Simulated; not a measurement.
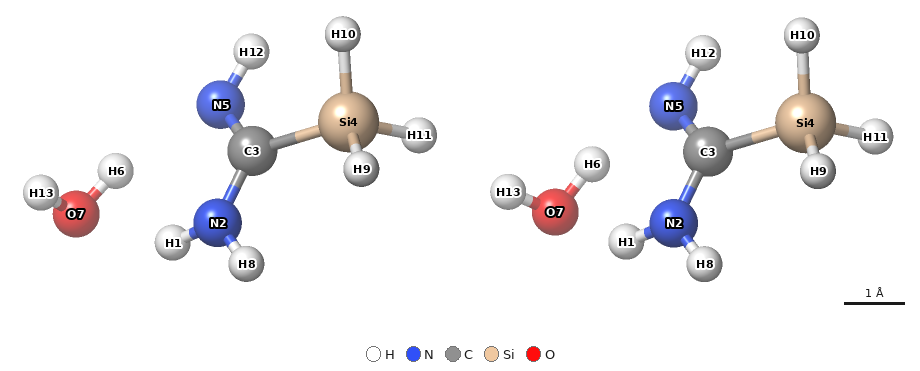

Two geometries of CH8N2OSi, drawn at one scale. One is the start of a relaxation, the other its converged end. Style: ball-and-stick. Shown at a tilt.

Theory: UKS PBE-D4/6-31G*. (collinear spin; force threshold 0.03 eV/Å; at most 50 steps)

**Which geometry has the lower energy?**

The right one is the relaxed one. The run was meant to prepare an end point of a later path (reaction) calculation, from a guessed geometry; whether the relaxed structure still is that end point isn't judged here. The atom that moves furthest after the best rigid fit is H6 (0.39 Å). Largest moves by element: H 0.39 Å, O 0.35 Å, N 0.12 Å, C 0.08 Å, Si 0.07 Å. Near-neighbour distances that change, for instance: H6–O7 0.980 → 1.007 Å, H1–N2 1.024 → 1.041 Å, C3–N5 1.301 → 1.308 Å, C3–Si4 1.911 → 1.917 Å. The energy falls by 14.7 kJ/mol in 7 geometry steps. The largest force component goes from 0.39 to 0.021 eV/Å.

Limits of the set-up: the start holds two separate molecules, 2.2 Å apart at their closest, whose relative position is a soft coordinate.

Run time: the PBE-D4/6-31G* relaxation behind this (13 atoms in its input) took 27 s (wall time) on 4 threads of Arm Neoverse N1, with a peak memory of 0.19 GiB. Command: `dft run input.yaml --threads 4 --pin off --max-ram 5120MiB --backend cpu --events-out ev --progress --plain --runs-dir out`. The host was shared, so the time is rough. The program was a development build.
